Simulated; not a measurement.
## SnBO₂: geometry relaxation (part 1 of 2)

System: SnBO₂ (20 atoms in the cell).
Method: DFT PBE, scalar-relativistic, plane waves, PAW.

The structure was built on a prototype by a generator; it need not be a known phase. The run did not end well. It belongs to a series of runs on one base structure; here: elements placed on the wurtzite lattice with unlike neighbours, relaxed further on a centred mesh.

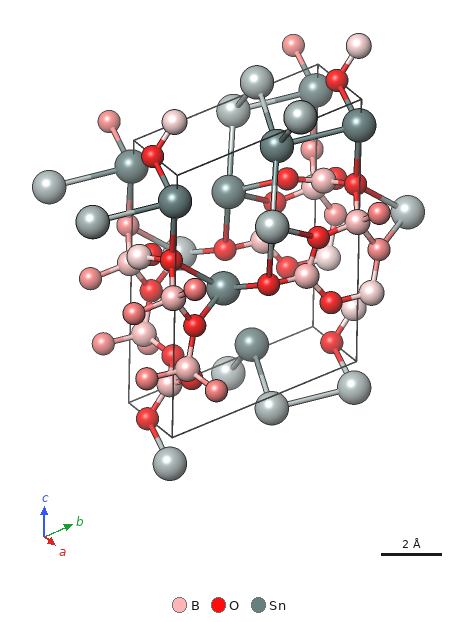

Fig. 1: The input geometry (ball-and-stick view of the cell of the calculation, set on other vectors, seen slightly off an axis; neighbours outside the cell are drawn fainter). An atom can appear more than once, as a periodic image.

## Input file
```yaml
crystal:
  lattice:
    - [0.1633206405, -0.0074148769, 4.7722382674]
    - [0.2036404064, 6.872885319, -0.0079277429]
    - [-8.9936824055, -3.7303722698, -0.248074154]
  atoms:
    - { symbol: B, position: [0.0362911057, 0.6860579368, 0.7526812508] }
    - { symbol: B, position: [0.0448611124, 0.4763377402, 0.4565631376] }
    - { symbol: B, position: [0.0412127932, 0.8752428346, 0.5830757979] }
    - { symbol: B, position: [0.5336129739, 0.4338211735, 0.3476431911] }
    - { symbol: B, position: [0.5454719426, 0.7940159747, 0.8830281149] }
    - { symbol: O, position: [0.3052873135, 0.6646857912, 0.8277784127] }
    - { symbol: O, position: [0.3069492497, 0.3694848574, 0.4041314988] }
    - { symbol: O, position: [0.0460500285, 0.054775685, 0.5547392792] }
    - { symbol: O, position: [0.5351351821, 0.5685060031, 0.2823112725] }
    - { symbol: O, position: [0.5302038157, 0.0072152162, 0.9838234183] }
    - { symbol: O, position: [0.9881025895, 0.4936329708, 0.6079555332] }
    - { symbol: O, position: [0.7956624999, 0.3329740038, 0.3588833769] }
    - { symbol: O, position: [0.046599183, 0.6865546237, 0.4532627345] }
    - { symbol: O, position: [0.0459925161, 0.88028788, 0.724014075] }
    - { symbol: O, position: [0.8009277842, 0.695555909, 0.8445988802] }
    - { symbol: Sn, position: [0.9110106511, 0.4996997784, 0.0632273117] }
    - { symbol: Sn, position: [0.9512401448, 0.1047857546, 0.1066425805] }
    - { symbol: Sn, position: [0.6677730153, 0.2298655982, 0.5752937553] }
    - { symbol: Sn, position: [0.2691092711, 0.8342927136, 0.2940642784] }
    - { symbol: Sn, position: [0.3990474992, 0.3199630071, 0.8912027459] }
  symmetry: { detect: false }
basis:
  ecutwfc: 420
kpoints:
  mp_grid: { grid: [4, 4, 3] }
hamiltonian:
  xc: pbe
scf:
  occupations: { method: gaussian, width: 0.1 }
  lower_state_search: "off"
output:
  forces: true
  stress: true
  eigenvalues: true
relax:
  adjacent_minimum: "off"
  f_tol: 0.04
  max_steps: 25
  cell: { stress_tol: 0.3 }
```

Command:
```bash
dft run input.yaml --threads 4 --pin off --max-ram 9216MiB --backend cpu --events-out ev --progress --plain --runs-dir out
```

## Output
```
Engine: dft, x86_64-unknown-linux-gnu
Pseudopotentials: kind: paw
Pseudopotential: B, paw, valence charge 3, recommended cutoff 420 eV (normal), B.paw
Pseudopotential: O, paw, valence charge 6, recommended cutoff 420 eV (normal), O.paw
Pseudopotential: Sn, paw, valence charge 14, recommended cutoff 420 eV (normal), Sn.paw
Functional definition: PBE
  parameter kappa = 0.804
  parameter beta = 0.06672455060314922
  exchange = pbe_x(kappa = kappa, mu = beta*pi^2/3)
  correlation = pbe_c(beta = beta)
Crystal: 20 atoms, lattice volume = 291.075 Å³
Basis set: ecut = 420 eV, 5659 PW (Γ), exchange–correlation on 64×96×144 points (8 copies of the dense FFT grid, shifted against one another)
Bands: 93, of which v1, the nominal top of the filled ones, is band 73 counted from 1 (72 counted from 0)
Symmetry: 1 space group operations
k-points: 26 of 48 (time reversal used)
Non-local potential: B, projectors of the file, l = 0: 2, l = 1: 2, l = 2: 1
Non-local potential: O, projectors of the file, l = 0: 2, l = 1: 2, l = 2: 1
Non-local potential: Sn, projectors of the file, l = 0: 2, l = 1: 2, l = 2: 2, l = 3: 2
PAW form: soft (Blöchl's): semilocal exchange-correlation on the pseudo side does not see the compensation charge
PAW one-centre angular grid: B, 110 points (default); XC on 64 Gauss nodes
PAW one-centre angular grid: O, 110 points (default); XC on 64 Gauss nodes
PAW one-centre angular grid: Sn, 590 points (default); XC on 64 Gauss nodes
Initial density: superposition of atomic densities (neutral atoms: chi_scale 0, normalization atom), corrected by the library's trained network
Initial wavefunctions: pseudopotential atomic-orbital guess
Functional: x = pbe(κ = 0.804, μ = 0.2195149727645171), c = pbe(β = 0.06672455060314922)
SCF iter   1: F=—  HF=-36583.360584 eV  |F-HF|=—  |Δ(HF+E_count)|=         —  Δρ=3.69e-3  dr2=1.01e-1  ethr=1.77e-3  ⟨swp⟩=7.1  Hψ=10505  notcnv=0  defer=119
preconditioner: auto → LDOS  [metal: Δε(μ)=0.017 eV  Ē_g=17.716 eV  σ=0.100 eV  W_gap=0.09  n_scr=70 (ndim 8)  ℏωp=26.2 eV  f_vac=0.059  D(μ)=4.80/eV (n_scr^D=26)  β→1.0]
SCF iter   2: F=—  HF=-36583.356495 eV  |F-HF|=—  |Δ(HF+E_count)|=   4.09e-3  Δρ=2.40e-3  dr2=2.39e-2  ethr=7.00e-5  ⟨swp⟩=3.0  Hψ=5596  notcnv=0  defer=349
SCF iter   3: F=—  HF=-36583.353215 eV  |F-HF|=—  |Δ(HF+E_count)|=   3.28e-3  Δρ=1.49e-3  dr2=1.02e-2  ethr=1.65e-5  ⟨swp⟩=2.0  Hψ=3946  notcnv=0  defer=349
SCF iter   4: F=—  HF=-36583.350744 eV  |F-HF|=—  |Δ(HF+E_count)|=   2.47e-3  Δρ=4.19e-4  dr2=1.20e-3  ethr=7.04e-6  ⟨swp⟩=2.0  Hψ=3898  notcnv=0  defer=349
SCF iter   5: F=—  HF=-36583.350527 eV  |F-HF|=—  |Δ(HF+E_count)|=   2.17e-4  Δρ=1.99e-4  dr2=1.66e-4  ethr=8.29e-7  ⟨swp⟩=2.0  Hψ=3594  notcnv=0  defer=349
SCF iter   6: F=—  HF=-36583.350498 eV  |F-HF|=—  |Δ(HF+E_count)|=   2.99e-5  Δρ=6.33e-5  dr2=2.11e-5  ethr=1.14e-7  ⟨swp⟩=2.0  Hψ=3186  notcnv=0  defer=349
SCF iter   7: F=—  HF=-36583.350656 eV  |F-HF|=—  |Δ(HF+E_count)|=   1.59e-4  Δρ=3.38e-5  dr2=5.75e-6  ethr=1.45e-8  ⟨swp⟩=2.0  Hψ=3245  notcnv=0  defer=339
SCF iter   8: F=—  HF=-36583.350656 eV  |F-HF|=—  |Δ(HF+E_count)|=   7.64e-7  Δρ=1.38e-5  dr2=1.05e-6  ethr=3.96e-9  ⟨swp⟩=2.0  Hψ=3098  notcnv=0  defer=330
SCF iter   9: F=—  HF=-36583.350656 eV  |F-HF|=—  |Δ(HF+E_count)|=   8.10e-8  Δρ=7.04e-6  dr2=2.56e-7  ethr=7.21e-10  ⟨swp⟩=2.2  Hψ=3345  notcnv=0  defer=325
SCF iter  10: F=-36583.350655 eV  HF=-36583.350656 eV  |F-HF|=3.67e-8  |Δ(HF+E_count)|=   1.59e-8  Δρ=3.62e-6  dr2=5.86e-8  ethr=6.90e-11  ⟨swp⟩=14.6  Hψ=13039  notcnv=0
SCF 1 converged in 10 iterations: F = -36583.350655 eV  dr2 = 5.86e-8
  greatest PAW one-centre occupation: 0.993 electrons in one spin orbital (limit 2), on the Sn atom at site 17 (counted from 0), in its partial waves of l = 2
relax step   1: F+E_penalty+E_count = -36583.35065547 eV  Δ(F+E_penalty+E_count) = +0.000e0 eV  max|allowed force component| = 4.513e-1 eV/Å  Δτ_max = 0.0000 Å  P = +1.706 GPa  Ω = 291.075 Å³  (10 SCF iters, dr2 threshold 1.00e-7 eV, accepted)
Crystal: 20 atoms, lattice volume = 306.898 Å³
Basis set: ecut = 420 eV, 5981 PW (Γ), exchange–correlation on 64×96×144 points (8 copies of the dense FFT grid, shifted against one another)
Initial density: handed on by an earlier stage of this run
Initial wavefunctions: those handed on with the density
iter 1 solved again at ethr=6.42e-4 eV; its pass at ethr=3.10e-3 eV (dr2=9.30e-1 eV) is discarded
SCF iter   1: F=—  HF=-36583.662259 eV  |F-HF|=—  |Δ(HF+E_count)|=         —  Δρ=1.32e-2  dr2=9.29e-1  ethr=6.42e-4  ⟨swp⟩=3.2  Hψ=11223  notcnv=0
preconditioner: auto → LDOS  [metal: Δε(μ)=0.036 eV  Ē_g=17.530 eV  σ=0.100 eV  W_gap=0.20  n_scr=74 (ndim 8)  ℏωp=25.5 eV  f_vac=0.079  D(μ)=2.71/eV (n_scr^D=6)  β→1.0]
SCF iter   2: F=—  HF=-36583.655650 eV  |F-HF|=—  |Δ(HF+E_count)|=   6.61e-3  Δρ=1.01e-2  dr2=5.98e-1  ethr=6.41e-4  ⟨swp⟩=5.2  Hψ=5612  notcnv=0  defer=13
SCF iter   3: F=—  HF=-36583.483980 eV  |F-HF|=—  |Δ(HF+E_count)|=   1.72e-1  Δρ=2.08e-3  dr2=2.91e-2  ethr=4.12e-4  ⟨swp⟩=3.0  Hψ=4907  notcnv=0  defer=353
SCF iter   4: F=—  HF=-36583.480248 eV  |F-HF|=—  |Δ(HF+E_count)|=   3.73e-3  Δρ=9.25e-4  dr2=4.05e-3  ethr=2.01e-5  ⟨swp⟩=2.0  Hψ=3846  notcnv=0  defer=353
SCF iter   5: F=—  HF=-36583.479601 eV  |F-HF|=—  |Δ(HF+E_count)|=   6.48e-4  Δρ=4.24e-4  dr2=6.05e-4  ethr=2.79e-6  ⟨swp⟩=2.0  Hψ=3774  notcnv=0  defer=353
SCF iter   6: F=—  HF=-36583.479735 eV  |F-HF|=—  |Δ(HF+E_count)|=   1.35e-4  Δρ=1.54e-4  dr2=7.39e-5  ethr=4.17e-7  ⟨swp⟩=2.0  Hψ=3562  notcnv=0  defer=353
SCF iter   7: F=—  HF=-36583.479738 eV  |F-HF|=—  |Δ(HF+E_count)|=   2.71e-6  Δρ=4.97e-5  dr2=8.22e-6  ethr=5.10e-8  ⟨swp⟩=2.1  Hψ=3697  notcnv=0  defer=353
SCF iter   8: F=-36583.479740 eV  HF=-36583.479740 eV  |F-HF|=2.90e-7  |Δ(HF+E_count)|=   2.29e-6  Δρ=1.64e-5  dr2=1.03e-6  ethr=1.38e-9  ⟨swp⟩=14.3  Hψ=13717  notcnv=0
SCF 2 converged in 8 iterations: F = -36583.479740 eV  dr2 = 1.03e-6
[... from here on the iterations of each SCF are left out, up to the last one ...]
relax step   2: F+E_penalty+E_count = -36583.47974020 eV  Δ(F+E_penalty+E_count) = -1.291e-1 eV  max|allowed force component| = 5.871e-1 eV/Å  Δτ_max = 0.1971 Å  P = -0.952 GPa  Ω = 306.898 Å³  energy of the carried Pulay correction = -4.420e-2 eV  (8 SCF iters, dr2 threshold 2.00e-6 eV, accepted)
Crystal: 20 atoms, lattice volume = 305.400 Å³
Basis set: ecut = 420 eV, 5941 PW (Γ), exchange–correlation on 64×96×144 points (8 copies of the dense FFT grid, shifted against one another)
preconditioner: auto → LDOS  [metal: Δε(μ)=0.033 eV  Ē_g=17.553 eV  σ=0.100 eV  W_gap=0.18  n_scr=72 (ndim 8)  ℏωp=25.6 eV  f_vac=0.070  D(μ)=2.93/eV (n_scr^D=8)  β→1.0]
SCF 3 converged in 8 iterations: F = -36583.575776 eV  dr2 = 2.75e-7
relax step   3: F+E_penalty+E_count = -36583.57577584 eV  Δ(F+E_penalty+E_count) = -9.604e-2 eV  max|allowed force component| = 3.957e-1 eV/Å  Δτ_max = 0.1012 Å  P = -0.515 GPa  Ω = 305.400 Å³  energy of the carried Pulay correction = -4.011e-2 eV  (8 SCF iters, dr2 threshold 2.00e-6 eV, accepted)
Crystal: 20 atoms, lattice volume = 303.683 Å³
Basis set: ecut = 420 eV, 5937 PW (Γ), exchange–correlation on 64×96×144 points (8 copies of the dense FFT grid, shifted against one another)
preconditioner: auto → LDOS  [metal: Δε(μ)=0.083 eV  Ē_g=17.642 eV  σ=0.100 eV  W_gap=0.42  n_scr=72 (ndim 8)  ℏωp=25.7 eV  f_vac=0.075  D(μ)=2.35/eV (n_scr^D=6)  β→1.0]
SCF 4 converged in 8 iterations: F = -36583.690905 eV  dr2 = 5.31e-7
relax step   4: F+E_penalty+E_count = -36583.69090543 eV  Δ(F+E_penalty+E_count) = -1.151e-1 eV  max|allowed force component| = 5.316e-1 eV/Å  Δτ_max = 0.2000 Å  P = +0.511 GPa  Ω = 303.683 Å³  energy of the carried Pulay correction = -3.541e-2 eV  (8 SCF iters, dr2 threshold 2.00e-6 eV, accepted)
Crystal: 20 atoms, lattice volume = 304.802 Å³
Basis set: ecut = 420 eV, 5947 PW (Γ), exchange–correlation on 64×96×144 points (8 copies of the dense FFT grid, shifted against one another)
preconditioner: auto → LDOS  [metal: Δε(μ)=0.063 eV  Ē_g=17.648 eV  σ=0.100 eV  W_gap=0.34  n_scr=72 (ndim 8)  ℏωp=25.6 eV  f_vac=0.079  D(μ)=2.14/eV (n_scr^D=6)  β→1.0]
SCF 5 converged in 7 iterations: F = -36583.738866 eV  dr2 = 1.29e-6
relax step   5: F+E_penalty+E_count = -36583.73886559 eV  Δ(F+E_penalty+E_count) = -4.796e-2 eV  max|allowed force component| = 4.816e-1 eV/Å  Δτ_max = 0.1477 Å  P = +0.262 GPa  Ω = 304.802 Å³  energy of the carried Pulay correction = -3.848e-2 eV  (7 SCF iters, dr2 threshold 2.00e-6 eV, accepted)
Crystal: 20 atoms, lattice volume = 305.231 Å³
Basis set: ecut = 420 eV, 5957 PW (Γ), exchange–correlation on 64×96×144 points (8 copies of the dense FFT grid, shifted against one another)
preconditioner: auto → LDOS  [metal: Δε(μ)=0.059 eV  Ē_g=17.637 eV  σ=0.100 eV  W_gap=0.33  n_scr=74 (ndim 8)  ℏωp=25.6 eV  f_vac=0.076  D(μ)=2.08/eV (n_scr^D=6)  β→1.0]
SCF 6 converged in 7 iterations: F = -36583.785432 eV  dr2 = 4.42e-7
relax step   6: F+E_penalty+E_count = -36583.78543195 eV  Δ(F+E_penalty+E_count) = -4.657e-2 eV  max|allowed force component| = 2.354e-1 eV/Å  Δτ_max = 0.0778 Å  P = +0.043 GPa  Ω = 305.231 Å³  energy of the carried Pulay correction = -3.965e-2 eV  (7 SCF iters, dr2 threshold 2.00e-6 eV, accepted)
Crystal: 20 atoms, lattice volume = 304.593 Å³
Basis set: ecut = 420 eV, 5949 PW (Γ), exchange–correlation on 64×96×144 points (8 copies of the dense FFT grid, shifted against one another)
preconditioner: auto → LDOS  [metal: Δε(μ)=0.056 eV  Ē_g=17.642 eV  σ=0.100 eV  W_gap=0.31  n_scr=74 (ndim 8)  ℏωp=25.6 eV  f_vac=0.075  D(μ)=2.06/eV (n_scr^D=6)  β→1.0]
SCF 7 converged in 7 iterations: F = -36583.818515 eV  dr2 = 5.08e-7
relax step   7: F+E_penalty+E_count = -36583.81851535 eV  Δ(F+E_penalty+E_count) = -3.308e-2 eV  max|allowed force component| = 2.950e-1 eV/Å  Δτ_max = 0.1174 Å  P = -0.217 GPa  Ω = 304.593 Å³  energy of the carried Pulay correction = -3.791e-2 eV  (7 SCF iters, dr2 threshold 2.00e-6 eV, accepted)
Crystal: 20 atoms, lattice volume = 303.717 Å³
Basis set: ecut = 420 eV, 5931 PW (Γ), exchange–correlation on 64×96×144 points (8 copies of the dense FFT grid, shifted against one another)
preconditioner: auto → LDOS  [metal: Δε(μ)=0.045 eV  Ē_g=17.651 eV  σ=0.100 eV  W_gap=0.25  n_scr=74 (ndim 8)  ℏωp=25.7 eV  f_vac=0.074  D(μ)=2.18/eV (n_scr^D=6)  β→1.0]
SCF 8 converged in 6 iterations: F = -36583.849441 eV  dr2 = 1.48e-6
relax step   8: F+E_penalty+E_count = -36583.84944076 eV  Δ(F+E_penalty+E_count) = -3.093e-2 eV  max|allowed force component| = 2.513e-1 eV/Å  Δτ_max = 0.1073 Å  P = -0.115 GPa  Ω = 303.717 Å³  energy of the carried Pulay correction = -3.550e-2 eV  (6 SCF iters, dr2 threshold 2.00e-6 eV, accepted)
Crystal: 20 atoms, lattice volume = 301.714 Å³
Basis set: ecut = 420 eV, 5907 PW (Γ), exchange–correlation on 64×96×144 points (8 copies of the dense FFT grid, shifted against one another)
preconditioner: auto → LDOS  [metal: Δε(μ)=0.047 eV  Ē_g=17.694 eV  σ=0.100 eV  W_gap=0.26  n_scr=74 (ndim 8)  ℏωp=25.7 eV  f_vac=0.070  D(μ)=3.10/eV (n_scr^D=10)  β→1.0]
SCF 9 converged in 8 iterations: F = -36583.896984 eV  dr2 = 3.85e-7
relax step   9: F+E_penalty+E_count = -36583.89698376 eV  Δ(F+E_penalty+E_count) = -4.754e-2 eV  max|allowed force component| = 2.860e-1 eV/Å  Δτ_max = 0.2000 Å  P = +0.152 GPa  Ω = 301.714 Å³  energy of the carried Pulay correction = -2.998e-2 eV  (8 SCF iters, dr2 threshold 2.00e-6 eV, accepted)
Crystal: 20 atoms, lattice volume = 303.360 Å³
Basis set: ecut = 420 eV, 5943 PW (Γ), exchange–correlation on 64×96×144 points (8 copies of the dense FFT grid, shifted against one another)
preconditioner: auto → LDOS  [metal: Δε(μ)=0.037 eV  Ē_g=17.683 eV  σ=0.100 eV  W_gap=0.21  n_scr=74 (ndim 8)  ℏωp=25.7 eV  f_vac=0.073  D(μ)=3.10/eV (n_scr^D=10)  β→1.0]
SCF 10 converged in 7 iterations: F = -36583.919122 eV  dr2 = 8.82e-7
relax step  10: F+E_penalty+E_count = -36583.91912220 eV  Δ(F+E_penalty+E_count) = -2.214e-2 eV  max|allowed force component| = 2.169e-1 eV/Å  Δτ_max = 0.0768 Å  P = +0.196 GPa  Ω = 303.360 Å³  energy of the carried Pulay correction = -3.452e-2 eV  (7 SCF iters, dr2 threshold 2.00e-6 eV, accepted)
Crystal: 20 atoms, lattice volume = 304.643 Å³
Basis set: ecut = 420 eV, 5969 PW (Γ), exchange–correlation on 64×96×144 points (8 copies of the dense FFT grid, shifted against one another)
preconditioner: auto → LDOS  [metal: Δε(μ)=0.016 eV  Ē_g=17.653 eV  σ=0.100 eV  W_gap=0.09  n_scr=74 (ndim 8)  ℏωp=25.6 eV  f_vac=0.073  D(μ)=3.10/eV (n_scr^D=10)  β→1.0]
SCF 11 converged in 7 iterations: F = -36583.933305 eV  dr2 = 5.18e-7
relax step  11: F+E_penalty+E_count = -36583.93330532 eV  Δ(F+E_penalty+E_count) = -1.418e-2 eV  max|allowed force component| = 1.962e-1 eV/Å  Δτ_max = 0.0578 Å  P = -0.122 GPa  Ω = 304.643 Å³  energy of the carried Pulay correction = -3.804e-2 eV  (7 SCF iters, dr2 threshold 2.00e-6 eV, accepted)
Crystal: 20 atoms, lattice volume = 304.262 Å³
Basis set: ecut = 420 eV, 5961 PW (Γ), exchange–correlation on 64×96×144 points (8 copies of the dense FFT grid, shifted against one another)
preconditioner: auto → LDOS  [metal: Δε(μ)=0.023 eV  Ē_g=17.665 eV  σ=0.100 eV  W_gap=0.13  n_scr=74 (ndim 8)  ℏωp=25.6 eV  f_vac=0.071  D(μ)=3.41/eV (n_scr^D=14)  β→1.0]
SCF 12 converged in 7 iterations: F = -36583.954613 eV  dr2 = 7.71e-7
relax step  12: F+E_penalty+E_count = -36583.95461283 eV  Δ(F+E_penalty+E_count) = -2.131e-2 eV  max|allowed force component| = 1.946e-1 eV/Å  Δτ_max = 0.0883 Å  P = -0.172 GPa  Ω = 304.262 Å³  energy of the carried Pulay correction = -3.700e-2 eV  (7 SCF iters, dr2 threshold 2.00e-6 eV, accepted)
Crystal: 20 atoms, lattice volume = 304.020 Å³
iter 1 solved again at ethr=1.78e-4 eV; its pass at ethr=3.10e-3 eV (dr2=2.58e-1 eV) is discarded
SCF iter   1: F=—  HF=-36583.956091 eV  |F-HF|=—  |Δ(HF+E_count)|=         —  Δρ=9.39e-3  dr2=2.58e-1  ethr=1.78e-4  ⟨swp⟩=3.5  Hψ=11745  notcnv=0
preconditioner: auto → LDOS  [metal: Δε(μ)=0.034 eV  Ē_g=17.724 eV  σ=0.100 eV  W_gap=0.19  n_scr=74 (ndim 8)  ℏωp=25.6 eV  f_vac=0.072  D(μ)=3.29/eV (n_scr^D=12)  β→1.0]
SCF iter   2: F=—  HF=-36583.959795 eV  |F-HF|=—  |Δ(HF+E_count)|=   3.70e-3  Δρ=6.90e-3  dr2=1.91e-1  ethr=1.78e-4  ⟨swp⟩=3.0  Hψ=5320  notcnv=0
SCF iter   3: F=—  HF=-36583.895889 eV  |F-HF|=—  |Δ(HF+E_count)|=   6.39e-2  Δρ=1.34e-3  dr2=8.47e-3  ethr=1.32e-4  ⟨swp⟩=2.0  Hψ=4802  notcnv=0
SCF iter   4: F=—  HF=-36583.894722 eV  |F-HF|=—  |Δ(HF+E_count)|=   1.17e-3  Δρ=5.10e-4  dr2=1.34e-3  ethr=5.84e-6  ⟨swp⟩=2.0  Hψ=4251  notcnv=0
SCF iter   5: F=—  HF=-36583.894553 eV  |F-HF|=—  |Δ(HF+E_count)|=   1.69e-4  Δρ=2.14e-4  dr2=2.19e-4  ethr=9.25e-7  ⟨swp⟩=2.0  Hψ=4025  notcnv=0
SCF iter   6: F=—  HF=-36583.894530 eV  |F-HF|=—  |Δ(HF+E_count)|=   2.29e-5  Δρ=1.01e-4  dr2=3.44e-5  ethr=1.51e-7  ⟨swp⟩=2.0  Hψ=3408  notcnv=0
SCF iter   7: F=—  HF=-36583.894525 eV  |F-HF|=—  |Δ(HF+E_count)|=   4.83e-6  Δρ=3.26e-5  dr2=4.98e-6  ethr=2.37e-8  ⟨swp⟩=2.0  Hψ=3634  notcnv=0
SCF iter   8: F=-36583.894524 eV  HF=-36583.894525 eV  |F-HF|=5.99e-7  |Δ(HF+E_count)|=   1.74e-7  Δρ=1.34e-5  dr2=9.62e-7  ethr=1.38e-9  ⟨swp⟩=9.6  Hψ=11479  notcnv=0
SCF 13 converged in 8 iterations: F = -36583.894524 eV  dr2 = 9.62e-7
relax step  13: F+E_penalty+E_count = -36583.89452450 eV  Δ(F+E_penalty+E_count) = +6.009e-2 eV  max|allowed force component| = 8.776e-1 eV/Å  Δτ_max = 0.1950 Å  P = +0.696 GPa  Ω = 304.020 Å³  energy of the carried Pulay correction = -3.633e-2 eV  (8 SCF iters, dr2 threshold 2.00e-6 eV, rejected (line search))
Crystal: 20 atoms, lattice volume = 304.286 Å³
iter 1 solved again at ethr=6.95e-5 eV; its pass at ethr=3.10e-3 eV (dr2=1.01e-1 eV) is discarded
SCF iter   1: F=—  HF=-36584.000647 eV  |F-HF|=—  |Δ(HF+E_count)|=         —  Δρ=7.16e-3  dr2=1.04e-1  ethr=6.95e-5  ⟨swp⟩=3.4  Hψ=11672  notcnv=0
preconditioner: auto → LDOS  [metal: Δε(μ)=0.042 eV  Ē_g=17.661 eV  σ=0.100 eV  W_gap=0.23  n_scr=74 (ndim 8)  ℏωp=25.6 eV  f_vac=0.073  D(μ)=3.20/eV (n_scr^D=12)  β→1.0]
SCF iter   2: F=—  HF=-36584.004644 eV  |F-HF|=—  |Δ(HF+E_count)|=   4.00e-3  Δρ=4.65e-3  dr2=7.75e-2  ethr=6.95e-5  ⟨swp⟩=2.6  Hψ=4826  notcnv=0
SCF iter   3: F=—  HF=-36583.979391 eV  |F-HF|=—  |Δ(HF+E_count)|=   2.53e-2  Δρ=1.12e-3  dr2=3.72e-3  ethr=5.35e-5  ⟨swp⟩=2.0  Hψ=4693  notcnv=0
SCF iter   4: F=—  HF=-36583.978729 eV  |F-HF|=—  |Δ(HF+E_count)|=   6.62e-4  Δρ=3.14e-4  dr2=3.60e-4  ethr=2.57e-6  ⟨swp⟩=2.0  Hψ=4200  notcnv=0
SCF iter   5: F=—  HF=-36583.978670 eV  |F-HF|=—  |Δ(HF+E_count)|=   5.86e-5  Δρ=1.09e-4  dr2=5.82e-5  ethr=2.48e-7  ⟨swp⟩=2.0  Hψ=3871  notcnv=0
```

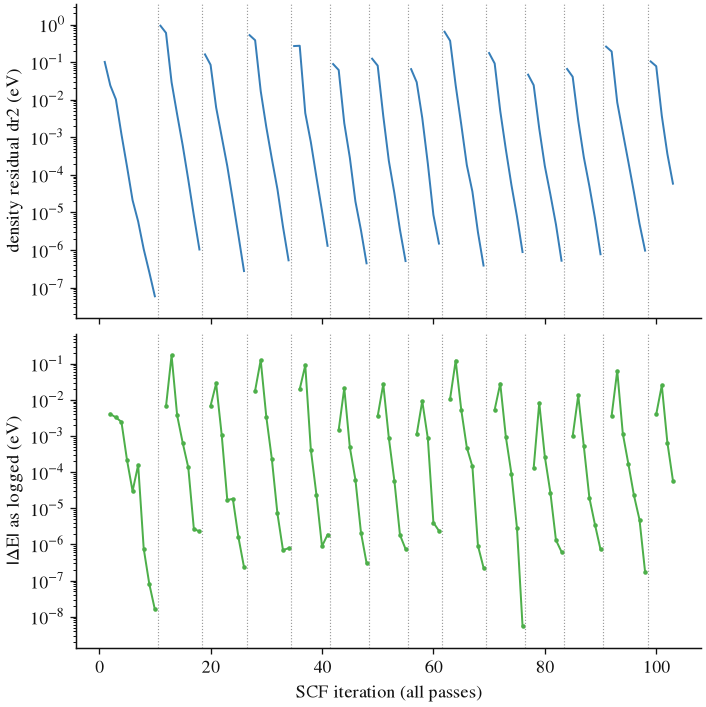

Fig. 2: Convergence of the self-consistent field: density residual dr2 and size of the energy change against the SCF iteration. Dotted lines part the SCF passes that the log prints in full.

The PBE cell relaxation behind this (20 atoms in its input) was stopped at its time limit after 7 min of wall time on 4 threads of Intel Xeon Platinum 8259CL (Skylake/Cascade Lake), with a peak memory of 1.2 GiB. The host was shared, and the program was a development build.
